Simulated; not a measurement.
# Density of states of glassy 63SiO₂-16Na₂O-21K₂O (mol %)

Glassy 63SiO₂-16Na₂O-21K₂O (mol %). The cell has 114 atoms. It was melted and quenched with a classical force field, then relaxed with the functional used here. Computed with PBE (a plane-wave cutoff of 420 eV and the Γ point alone). The curves show what each element contributes.

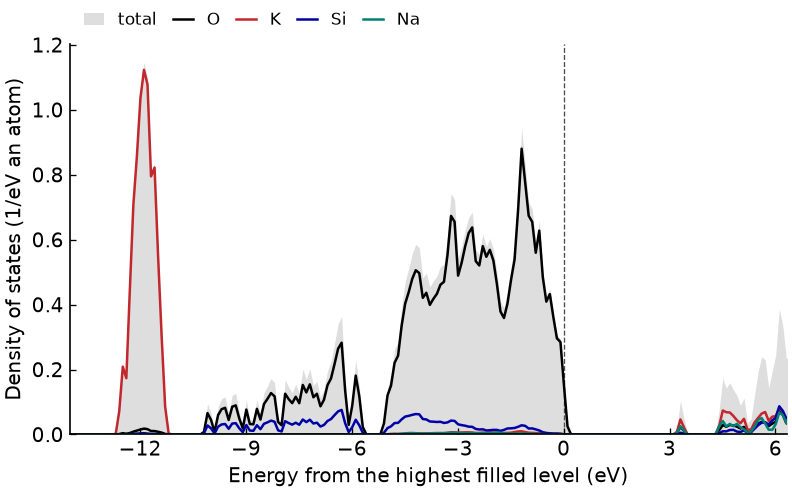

The gap between the highest filled and the lowest empty level is 3.3 eV. Only the Γ point was run; other k-points may narrow this a little. The uppermost 1.5 eV of filled states are almost all O p. The coloured curves come from projections on atomic orbitals, which miss part of the empty states. The group between −12.6 and −11.3 eV holds 6 electrons a potassium atom: the K p shell. The lone peak at 3.3 eV is a single level: the Γ point catches only the bottom of that band, and more k-points would fill the empty stretch above it. PBE as a rule gives too small a gap. This cell is one sample of the disorder; single levels at the edges of the gap, and with them its width, differ from sample to sample.

Measured cost: 57 s on 4 threads of AMD EPYC 7R13 (Zen 3), shared host (SCF and DOS, PBE, K8Na6Si12O31, 114 atoms, k-mesh 1×1×1, cutoff 420 eV).
